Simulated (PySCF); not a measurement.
## Electronic structure of C₇H₁₄F₂Si in real space

```xyz
24

C    -2.0351    1.1584    0.6390
C    -1.6921    0.3551   -0.6093
C    -2.9295   -0.3124   -1.1932
F    -1.2323    1.2787   -1.5725
Si   -0.2653   -0.9119   -0.3361
F    -0.9604   -2.1806    0.4037
C     1.0797   -0.2443    0.8105
C     2.3750   -1.0828    0.8287
C     3.0579   -0.0164   -0.0355
C     1.8906    0.9393    0.2407
H    -1.1730    1.7374    0.9624
H    -2.3305    0.4833    1.4374
H    -2.8539    1.8465    0.4339
H    -2.6871   -0.7943   -2.1373
H    -3.7116    0.4237   -1.3718
H    -3.2968   -1.0637   -0.5005
H     0.2044   -1.4347   -1.6103
H     0.6733   -0.0593    1.8079
H     2.3107   -2.0807    0.4004
H     2.8070   -1.1601    1.8248
H     3.1207   -0.3050   -1.0827
H     4.0388    0.3147    0.2993
H     2.1281    1.6873    0.9958
H     1.4695    1.4416   -0.6276
```

Geometry: GFN2-xTB.

Theory: PySCF 2.14.0, PBE0/pcSseg-1, SCF density, gas phase, non-relativistic.

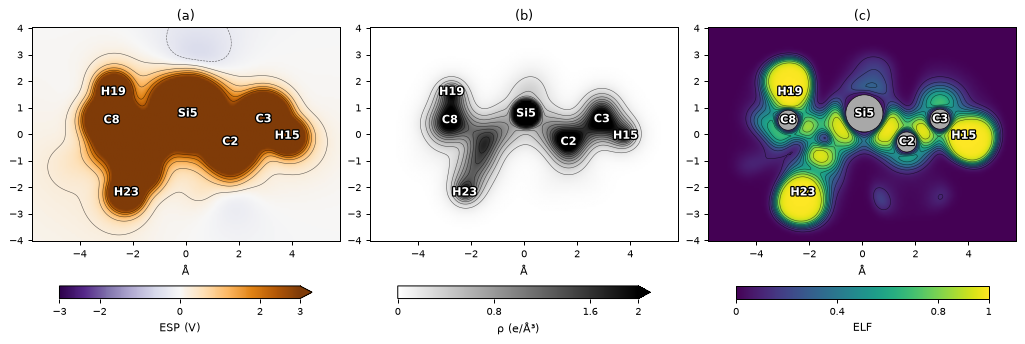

Figure 1. (a) molecular electrostatic potential; (b) total electron density; (c) electron localisation function on the plane of atoms C2, C3 and H15. Grey discs cover the atomic cores in the ELF map.

Q: Read the bonding off the picture.

A: Atoms in the plane: C, Si and H. C–C (1.52 Å): ρ at the midpoint is about 1.7 e/Å³; the ELF peaks at about 0.95 between the atoms: localised, covalent bonding. C–H (1.09 Å): ρ is about 2 e/Å³ halfway; the ELF climbs to about 1 towards the hydrogen, as it does in any bond to H: an ordinary covalent bond to hydrogen. In this plane, outside the dense part of the molecule, the potential is most negative (−0.5 V) near F6, which lies off the plane.

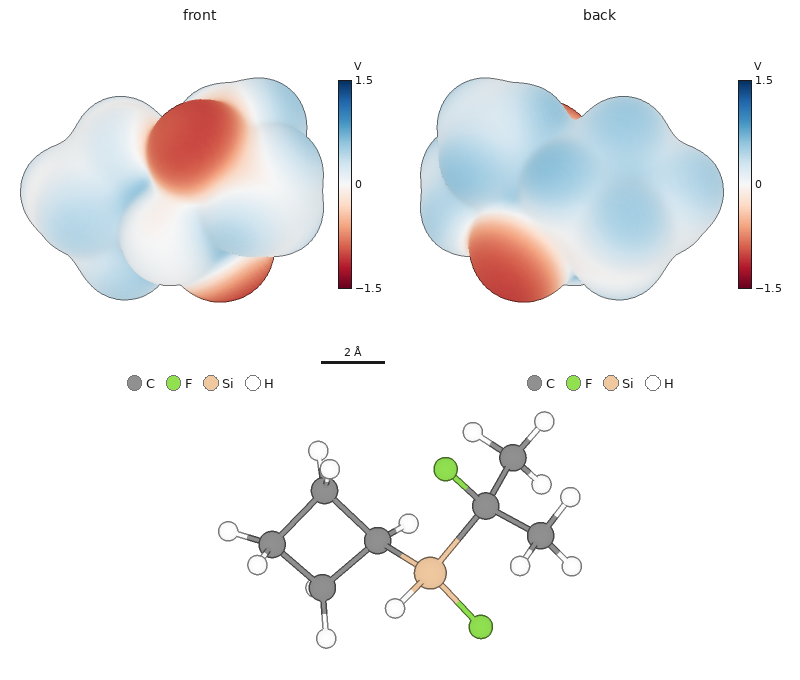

Figure 2. The electrostatic potential painted on the density surface at 0.001 e/bohr³, seen from the front and from behind; red is negative and blue positive. The bare structure is drawn below in the same view.

Q: Where is the surface potential most negative and most positive?

A: The most negative region (about −1.0 V) lies over F4 and F6, the most positive (about +0.6 V) over Si5, H12 and H18.

Q: What dipole moment does the calculation give?

A: Its dipole moment is 1.22 D.

Time and hardware: the PBE0/pcSseg-1 NMR shielding run behind this (24 atoms in its input) took 2.2 min of wall time on one thread of Arm Neoverse N1, with a peak memory of 1.1 GiB. The host was shared with other jobs, which can slow a run.
